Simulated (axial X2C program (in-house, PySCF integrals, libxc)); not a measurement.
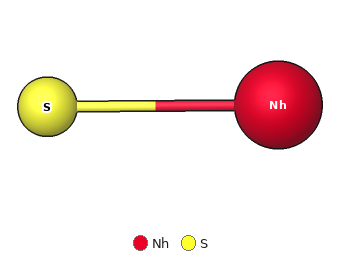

*The molecule at the reference distance of 2.492 Å.*

## Relativistic diatomic calculation for NhS

System: NhS. The reference is closed-shell NhS⁺; the roots are the vertical energy changes on adding an electron to it, which gives states of NhS. The distance is the PBE0 minimum at charge 0.
Method: EOM-EA-CCSD, two-component X2C with atomic mean-field Coulomb and Gaunt terms, Nh dyall-acv3z, S dyall-av3z (cores contracted) (axial X2C program (in-house, PySCF integrals, libxc)).

Input:
```
{"zs": [113, 16], "q": 0, "bas": ["dyall-acv3z", "dyall-av3z"], "r0": 2.3, "eom": "ea", "thr": -2.0, "nmax": 92, "grid": [1, 0.96, 1.045, 0.92, 1.09, 1.15]}
```

The line is the task of a batch: nuclear charges, charge, bases, a first guess of the distance and further settings. This report covers the levels named above. The log is that of the reference distance 2.492 Å.

Hardware: 1 thread of Arm Neoverse N1, 16 GiB of memory available, shared host.

The run was one of a batch that the task file lists, launched with:
```bash
python <driver script> task.json out
```

Output:
```
two-component X2C + atomic mean field  HF
basis functions 260  fitting functions 1307  grid points 5082
iter        total energy     max residual
   1     -48818.636623231     2.05e+00
   2     -48818.693300635     1.58e-02
   3     -48818.694869439     1.97e-03
   4     -48818.695263061     1.44e-03
   5     -48818.695412140     1.10e-03
   6     -48818.695517891     7.74e-04
   7     -48818.695578128     5.36e-04
   8     -48818.695617523     3.69e-04
   9     -48818.695646307     2.56e-04
  10     -48818.695672409     1.33e-04
  11     -48818.695683002     2.45e-05
  12     -48818.695683376     5.21e-06
  13     -48818.695683381     9.76e-07
  14     -48818.695683382     3.39e-07
converged
one-electron -66209.42674191  Coulomb 17815.77249991  exact exchange -744.45226301  xc functional 0.00000000  nuclear repulsion 383.92953344  atomic mean-field constant -64.51871182
correlated 18  virtual 282  natural virtual 90  E(MP2) -0.581841625  MP2 remainder -0.111679804
iter   CCSD correlation   residual
   1     -0.448525168   1.85e-01
   2     -0.466116724   1.01e-01
   3     -0.472587153   7.06e-02
   4     -0.474196809   4.28e-02
   5     -0.475338221   2.38e-02
   6     -0.475702904   1.14e-02
   7     -0.475801225   7.14e-03
   8     -0.476004489   5.69e-03
   9     -0.475930526   4.16e-03
  10     -0.476038779   2.52e-03
  11     -0.476016531   1.94e-03
  12     -0.476047558   1.60e-03
  13     -0.476064087   1.23e-03
  14     -0.476073264   8.57e-04
  15     -0.476089104   4.67e-04
  16     -0.476097806   2.17e-04
  17     -0.476100032   1.22e-04
  18     -0.476103965   7.71e-05
  19     -0.476105658   4.62e-05
  20     -0.476107504   2.59e-05
  21     -0.476107932   1.22e-05
  22     -0.476108268   6.82e-06
  23     -0.476108341   4.63e-06
  24     -0.476108372   3.20e-06
  25     -0.476108388   2.16e-06
(T) -0.01667342659459398  T1 0.0159  D1 0.0335  max T2 0.281
EOM-EA-CCSD roots
2*Omega      energy/Eh   energy/eV  one-particle weight
    1      -0.31643592     -8.6107      0.907
    1      -0.22214420     -6.0449      0.914
    1      -0.16394687     -4.4612      0.013
    1      -0.12582276     -3.4238      0.005
    1      -0.11844721     -3.2231      0.216
    3      -0.20577212     -5.5993      0.004
    3      -0.14366408     -3.9093      0.939
    3      -0.12535285     -3.4110      0.003
    3      -0.10518234     -2.8622      0.004
    5      -0.10427748     -2.8375      0.000
    5      -0.06230150     -1.6953      0.000
    7      -0.04413332     -1.2009      0.000
```

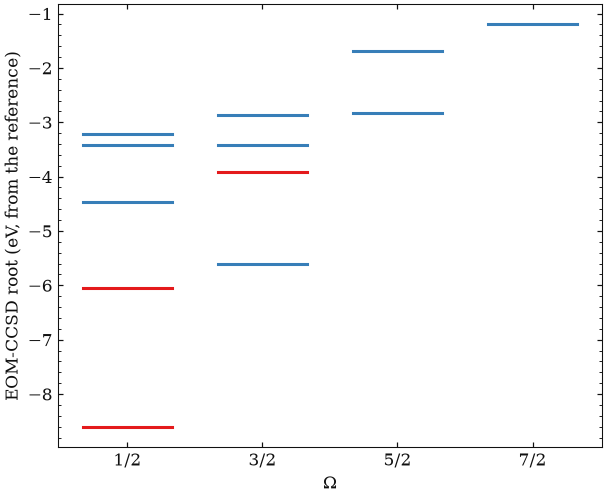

*EOM-CCSD roots by Ω at 2.49 Å; roots whose one-particle weight is under 0.8 have the second colour.*

The lowest has Ω = 1/2 and lies at −8.611 eV, with one-particle weight 0.91. 9 of the 12 roots are less well described at this level.

Results in brief:

```
                                                                                                          quantity                 value
                                                                                                           outcome             converged
                                                                                   HF energy of the reference NhS⁺  −48818.69568 hartree
                                                                                  MP2 energy of the reference NhS⁺  −48819.27753 hartree
CCSD energy of the reference NhS⁺ (with the MP2 share of the virtual spinors left out of the coupled-cluster step)  −48819.28347 hartree
                                                                              CCSD(T) energy of the reference NhS⁺  −48819.30014 hartree
                                          T1 diagnostic (spinor form; for a closed shell √2 times the usual value)                 0.016
                                                                                                         wall time                  63 s
                                                                                                       peak memory               1.3 GiB
```
